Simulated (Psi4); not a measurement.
AlCl$_{2}$F: energy and gradient calculation

AlCl$_{2}$F, computed with BLYP/def2-SVPD, RKS (Psi4 1.11).

The geometry comes from this level: PBE0-D4/def2-TZVP.

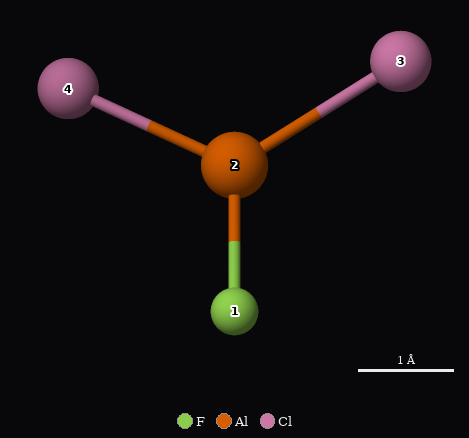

**Figure 1.** The structure (ball-and-stick view, seen at a tilt; atoms are numbered from 1 in the order of the input). Sticks mark near contacts. Bond lengths as drawn: Al–Cl 2.06 Å and Al–F 1.63 Å.

Input (alcl2f.py)
```python
import psi4

psi4.set_memory('2200 MB')
psi4.set_num_threads(1)
psi4.set_output_file('run.log', False)

with open('alcl2f.xyz') as f:
    atoms = ''.join(f.readlines()[2:])
m = psi4.geometry('0 1\n' + atoms + 'symmetry c1\nno_reorient\nno_com')

psi4.set_options({
    'basis': 'def2-SVPD',
    'puream': True,
    'e_convergence': 1e-09,
    'd_convergence': 1e-08,
    'scf_type': 'pk',
    'dft_radial_points': 99,
    'dft_spherical_points': 590,
})

e = psi4.gradient("BLYP")
print('gradient / Eh bohr^-1')
print(e.np.round(6))
for k, v in sorted(psi4.core.scalar_variables().items()):
    print(f'{k:45s} {v:18.10f}')
```

File alcl2f.xyz
```
4
AlCl2F
F      0.087420     0.388220     1.682350
Al     0.004800     0.021530     0.093600
Cl     1.223040    -1.463690    -0.663450
Cl    -1.315270     1.053930    -1.112510
```

Machine: 1 thread of Intel Xeon (Granite Rapids), 64 GiB of memory available, shared host.

Run as:
```bash
python alcl2f.py
```

Output
```
[ 0.00077227  0.00343595  0.01491341]
 [-0.00890933  0.01083099  0.00541342]
 [ 0.00964396 -0.00757128  0.00869496]]

    h
    h
    h

    -----------------------------------------------------------------------

    Memory:     2.0 GiB
    Threads:    1
                ecpint, einsums, f̶o̶r̶t̶e̶, gauxc, gcp, g̶d̶m̶a̶, geometric, g̶p̶u̶_̶d̶f̶c̶c̶,
                i̶n̶t̶e̶g̶r̶a̶t̶o̶r̶x̶x̶, i̶p̶i̶, libefp, m̶d̶i̶, m̶p̶2̶d̶, m̶r̶c̶c̶, ooo,
                o̶p̶e̶n̶f̶e̶r̶m̶i̶o̶n̶p̶s̶i̶4̶, pcmsolver, p̶s̶i̶4̶f̶o̶c̶k̶c̶i̶, p̶s̶i̶x̶a̶s̶,
                p̶y̶e̶i̶n̶s̶u̶m̶s̶, r̶e̶s̶p̶, s̶i̶m̶i̶n̶t̶, s̶n̶s̶m̶p̶2̶,
                v̶2̶r̶d̶m̶_̶c̶a̶s̶s̶c̶f̶

gradient() will perform analytic gradient computation.

   => Loading Basis Set <=

    Name: DEF2-SVPD
    Role: ORBITAL
    Keyword: BASIS

         ---------------------------------------------------------
                                   SCF
                              RKS Reference
                        1 Threads,   2098 MiB Core
         ---------------------------------------------------------

  ==> Geometry <==

    Molecular point group: c1
    Full point group: C1

    Geometry (in Angstrom), charge = 0, multiplicity = 1:

       Center              X                  Y                   Z               Mass
    ------------   -----------------  -----------------  -----------------  -----------------
         F            0.087420000000     0.388220000000     1.682350000000    18.998403162730
         AL           0.004800000000     0.021530000000     0.093600000000    26.981538530000
         CL           1.223040000000    -1.463690000000    -0.663450000000    34.968852682000
         CL          -1.315270000000     1.053930000000    -1.112510000000    34.968852682000

  Running in c1 symmetry.

  Rotational constants: A =      0.14626  B =      0.07426  C =      0.04925 [cm^-1]
  Rotational constants: A =   4384.68125  B =   2226.32200  C =   1476.58562 [MHz]
  Nuclear repulsion =  244.295361750994289

  Charge       = 0
  Multiplicity = 1
  Electrons    = 56
  Nalpha       = 28
  Nbeta        = 28

  ==> Algorithm <==

  SCF Algorithm Type is PK.
  DIIS enabled.
  MOM disabled.
  Fractional occupation disabled.
  Guess Type is SAD.
  Energy threshold   = 1.00e-09
  Density threshold  = 1.00e-08
  Integral threshold = 1.00e-12

  ==> Primary Basis <==

  Basis Set: DEF2-SVPD
    Blend: DEF2-SVPD
    Number of shells: 41
    Number of basis functions: 101
    Number of Cartesian functions: 109
    Spherical Harmonics?: true
    Max angular momentum: 2

  ==> DFT Potential <==

   => LibXC <=

    Version 7.1.2

   => Composite Functional: BLYP <=

    BLYP GGA Exchange-Correlation Functional

    Deriv               =              1
    GGA                 =           TRUE
    Meta                =          FALSE

    Exchange Hybrid     =          FALSE
    MP2 Hybrid          =          FALSE

   => Exchange Functionals <=

    1.0000     XC_GGA_X_B88

   => Correlation Functionals <=

    1.0000     XC_GGA_C_LYP

   => LibXC Density Thresholds  <==

    XC_GGA_C_LYP:  1.00E-14
    XC_GGA_X_B88:  1.00E-15

   => Molecular Quadrature <=

    Radial Scheme          =       TREUTLER
    Pruning Scheme         =           NONE
    Nuclear Scheme         =       TREUTLER

    Blocking Scheme        =         OCTREE
    BS radius alpha        =              1
    Pruning alpha          =              1
    Radial Points          =             99
    Spherical Points       =            590
    Total Points           =         225062
    Total Blocks           =           1784
    Max Points             =            256
    Max Functions          =             98
    Weights Tolerance      =       1.00E-15

  ==> Integral Setup <==

  Using in-core PK algorithm.
   Calculation information:
      Number of atoms:                   4
      Number of AO shells:              41
      Number of primitives:             77
      Number of atomic orbitals:       109
      Number of basis functions:       101

      Integral cutoff                 1.00e-12
      Number of threads:                 1

  Performing in-core PK
  Using 26537952 doubles for integral storage.
  We computed 327596 shell quartets total.
  Whereas there are 371091 unique shell quartets.

  ==> DiskJK: Disk-Based J/K Matrices <==

    J tasked:                  Yes
    K tasked:                   No
    wK tasked:                  No
    Memory [MiB]:             1042
    Schwarz Cutoff:          1E-12

  Cached 100.0% of DFT collocation blocks in 0.519 [GiB].

  Minimum eigenvalue in the overlap matrix is 1.2496376491E-03.
  Reciprocal condition number of the overlap matrix is 1.9918160273E-04.
    Using symmetric orthogonalization.

  ==> Pre-Iterations <==

  SCF Guess: Superposition of Atomic Densities via on-the-fly atomic UHF (no occupation information).

   -------------------------
    Irrep   Nso     Nmo
   -------------------------
     A        101     101
   -------------------------
    Total     101     101
   -------------------------

  ==> Iterations <==

                        Total Energy        Delta E     RMS |[F,P]|

   @RKS iter SAD: -1262.17928986947913   -1.26218e+03   0.00000e+00
   @RKS iter   1: -1262.28624487427464   -1.06955e-01   6.37861e-03 ADIIS/DIIS
   @RKS iter   2: -1261.69089415158646    5.95351e-01   1.45005e-02 ADIIS/DIIS
   @RKS iter   3: -1262.42794271468074   -7.37049e-01   2.17516e-03 ADIIS/DIIS
   @RKS iter   4: -1262.45111737521074   -2.31747e-02   5.22017e-04 ADIIS/DIIS
   @RKS iter   5: -1262.45208145658989   -9.64081e-04   2.30924e-04 ADIIS/DIIS
   @RKS iter   6: -1262.45240955361123   -3.28097e-04   4.48084e-05 DIIS
   @RKS iter   7: -1262.45241834741114   -8.79380e-06   8.10013e-06 DIIS
   @RKS iter   8: -1262.45241860926922   -2.61858e-07   1.52020e-06 DIIS
   @RKS iter   9: -1262.45241862285275   -1.35835e-08   1.73689e-07 DIIS
   @RKS iter  10: -1262.45241862302578   -1.73031e-10   1.14326e-08 DIIS
   @RKS iter  11: -1262.45241862302396    1.81899e-12   1.75134e-09 DIIS
  Energy and wave function converged.

  ==> Post-Iterations <==

   Electrons on quadrature grid:
      Ntotal   =   56.0000025467 ; deviation = 2.547e-06

    Orbital Energies [Eh]
    ---------------------

    Doubly Occupied:

       1A   -100.732261     2A   -100.732250     3A    -55.539611
       4A    -24.299770     5A     -9.197490     6A     -9.197486
       7A     -7.032578     8A     -7.032568     9A     -7.027886
      10A     -7.027884    11A     -7.026890    12A     -7.026872
      13A     -4.026059    14A     -2.642393    15A     -2.637644
      16A     -2.637251    17A     -1.051831    18A     -0.766853
      19A     -0.756836    20A     -0.439220    21A     -0.389418
      22A     -0.385306    23A     -0.380626    24A     -0.352111
      25A     -0.322605    26A     -0.318067    27A     -0.310178
      28A     -0.298757

    Virtual:

      29A     -0.085764    30A     -0.059770    31A      0.017635
      32A      0.023905    33A      0.024251    34A      0.052836
      35A      0.054831    36A      0.057936    37A      0.071149
      38A      0.071922    39A      0.083708    40A      0.084582
      41A      0.095335    42A      0.098071    43A      0.122845
      44A      0.136771    45A      0.151523    46A      0.165958
      47A      0.193898    48A      0.204652    49A      0.216058
      50A      0.222527    51A      0.235933    52A      0.253965
      53A      0.263084    54A      0.266791    55A      0.267695
      56A      0.286152    57A      0.305915    58A      0.318596
      59A      0.321317    60A      0.328078    61A      0.358176
      62A      0.405983    63A      0.489891    64A      0.491038
      65A      0.498465    66A      0.501477    67A      0.549990
      68A      0.599647    69A      0.658023    70A      0.673767
      71A      0.705494    72A      0.752755    73A      0.775515
      74A      0.802980    75A      0.823707    76A      0.850136
      77A      0.899216    78A      0.903886    79A      0.910599
      80A      0.921617    81A      0.923590    82A      0.942845
      83A      0.953357    84A      0.973957    85A      0.993215
      86A      1.005051    87A      1.028282    88A      1.065448
      89A      1.156683    90A      1.159419    91A      1.339478
      92A      1.384295    93A      1.413644    94A      1.498950
      95A      1.760737    96A      2.105000    97A      3.216560
      98A      3.226568    99A      3.239481   100A      3.264790
     101A      3.390648

    Final Occupation by Irrep:
              A
    DOCC [    28 ]
    NA   [    28 ]
    NB   [    28 ]

  @RKS Final Energy: -1262.45241862302396

   => Energetics <=

    Nuclear Repulsion Energy =            244.2953617509942887
    One-Electron Energy =               -2233.2624588338558169
    Two-Electron Energy =                 812.1747991812908367
    DFT Exchange-Correlation Energy =     -85.6601207214532820
    Empirical Dispersion Energy =           0.0000000000000000
    VV10 Nonlocal Energy =                  0.0000000000000000
    Total Energy =                      -1262.4524186230239593

Computation Completed

Properties will be evaluated at   0.000000,   0.000000,   0.000000 [a0]

Properties computed using the SCF density matrix

 Multipole Moments:

 ------------------------------------------------------------------------------------
     Multipole            Electronic (a.u.)      Nuclear  (a.u.)        Total (a.u.)
 ------------------------------------------------------------------------------------

 L = 1.  Multiply by 2.5417464519 to convert [e a0] to [Debye]
 Dipole X            :          1.3483087           -1.3582029           -0.0098941
 Dipole Y            :          5.9886313           -6.0321003           -0.0434690
 Dipole Z            :         25.9536475          -26.1412807           -0.1876332
 Magnitude           :                                                    0.1928566

 ------------------------------------------------------------------------------------

	total time  =          5 seconds =       0.08 minutes

         ------------------------------------------------------------
                                   SCF GRAD
         ------------------------------------------------------------

  ==> Geometry <==

    Molecular point group: c1
    Full point group: C1

    Geometry (in Angstrom), charge = 0, multiplicity = 1:

       Center              X                  Y                   Z               Mass
    ------------   -----------------  -----------------  -----------------  -----------------
         F            0.087420000000     0.388220000000     1.682350000000    18.998403162730
         AL           0.004800000000     0.021530000000     0.093600000000    26.981538530000
         CL           1.223040000000    -1.463690000000    -0.663450000000    34.968852682000
         CL          -1.315270000000     1.053930000000    -1.112510000000    34.968852682000

  Nuclear repulsion =  244.295361750994289

  ==> Basis Set <==

  Basis Set: DEF2-SVPD
    Blend: DEF2-SVPD
    Number of shells: 41
    Number of basis functions: 101
    Number of Cartesian functions: 109
    Spherical Harmonics?: true
    Max angular momentum: 2

  ==> DirectJKGrad: Integral-Direct SCF Gradients <==

    Gradient:                    1
    J tasked:                  Yes
    K tasked:                   No
    wK tasked:                  No
    Integrals threads:           1
    Schwarz Cutoff:          1E-12

  ==> DFT Potential <==

   => LibXC <=

    Version 7.1.2

   => Composite Functional: BLYP <=

    BLYP GGA Exchange-Correlation Functional

    Deriv               =              1
    GGA                 =           TRUE
    Meta                =          FALSE

    Exchange Hybrid     =          FALSE
    MP2 Hybrid          =          FALSE

   => Exchange Functionals <=

    1.0000     XC_GGA_X_B88

   => Correlation Functionals <=

    1.0000     XC_GGA_C_LYP

   => LibXC Density Thresholds  <==

    XC_GGA_C_LYP:  1.00E-14
    XC_GGA_X_B88:  1.00E-15

   => Molecular Quadrature <=

    Radial Scheme          =       TREUTLER
    Pruning Scheme         =           NONE
    Nuclear Scheme         =       TREUTLER

    Blocking Scheme        =         OCTREE
    BS radius alpha        =              1
    Pruning alpha          =              1
    Radial Points          =             99
    Spherical Points       =            590
    Total Points           =         225062
    Total Blocks           =           1784
    Max Points             =            256
    Max Functions          =             98
    Weights Tolerance      =       1.00E-15

  -Total Gradient:
     Atom            X                  Y                   Z
    ------   -----------------  -----------------  -----------------
       1       -0.001507966193    -0.006700404262    -0.029042405120
       2        0.000772272372     0.003435948077     0.014913414664
       3       -0.008909326515     0.010830992474     0.005413424622
       4        0.009643958389    -0.007571284772     0.008694962236

	total time  =          3 seconds =       0.05 minutes
```

Standard output
```
gradient / Eh bohr^-1
[[-0.001508 -0.0067   -0.029042]
 [ 0.000772  0.003436  0.014913]
 [-0.008909  0.010831  0.005413]
 [ 0.009644 -0.007571  0.008695]]
CURRENT ENERGY                                  -1262.4524186230
CURRENT REFERENCE ENERGY                        -1262.4524186230
DD SOLVATION ENERGY                                 0.0000000000
DFT FUNCTIONAL TOTAL ENERGY                     -1262.4524186230
DFT TOTAL ENERGY                                -1262.4524186230
DFT VV10 ENERGY                                     0.0000000000
DFT XC ENERGY                                     -85.6601207215
GRID ELECTRONS ALPHA                               28.0000012733
GRID ELECTRONS BETA                                28.0000012733
GRID ELECTRONS TOTAL                               56.0000025467
NUCLEAR REPULSION ENERGY                          244.2953617510
ONE-ELECTRON ENERGY                             -2233.2624588339
PCM POLARIZATION ENERGY                             0.0000000000
PE ENERGY                                           0.0000000000
SCF ITERATION ENERGY                            -1262.4524186230
SCF ITERATIONS                                     11.0000000000
SCF TOTAL ENERGY                                -1262.4524186230
TWO-ELECTRON ENERGY                               812.1747991813
XC GRID RADIAL POINTS                              99.0000000000
XC GRID SPHERICAL POINTS                          590.0000000000
XC GRID TOTAL POINTS                           225062.0000000000
```

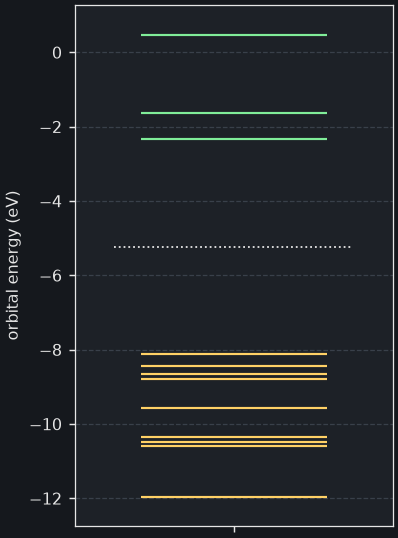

**Figure 2.** Orbital energies near the frontier; the dotted line parts filled from empty levels, and levels within 0.02 eV of each other stand side by side. Highest filled −8.13 eV, lowest empty −2.33 eV, 5.80 eV apart.

Key numbers

| quantity | value |
| --- | --- |
| outcome | converged |
| total energy | −1262.452419 hartree |
| basis functions | 101 |
| largest force | 1.535 eV/Å |
| HOMO | −8.13 eV |
| LUMO | −2.33 eV |
| dipole moment | 0.49 D |
| wall time | 9.3 s |
| peak memory | 0.94 GiB |
